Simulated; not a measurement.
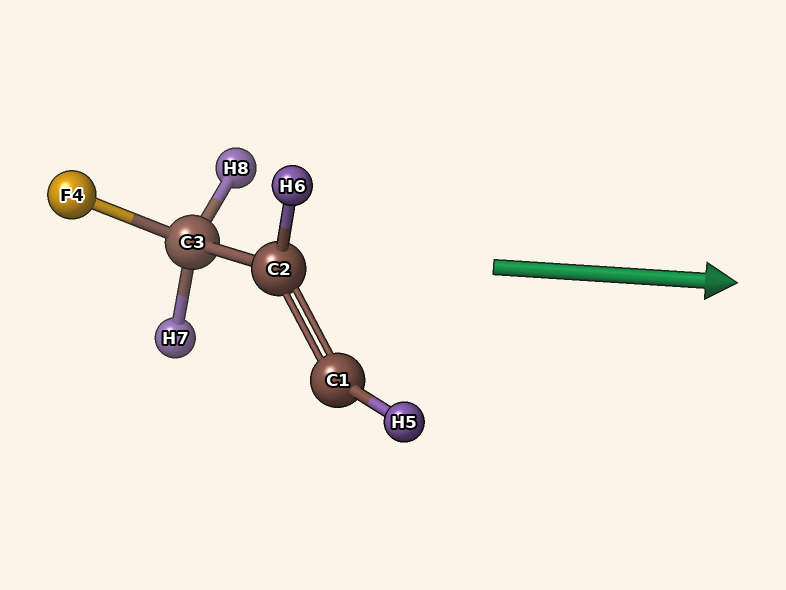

The arrow beside the molecule shows the direction of the dipole moment, from the negative to the positive end (its length means nothing). State: neutral, doublet. Geometry: relaxed with PBE0-D4/def2-TZVP with one coordinate held away from its value at the minimum. Level of theory: UKS PBE0-D4/def2-TZVP.

> Estimate the dipole moment.

1.74 D; it points from the side of F4 to the side of H5 (the outermost atoms at the two ends).

Cost: the run behind this (8 atoms in its input) took 6 s of wall time on 4 threads (processor not recorded). The program was a development build.
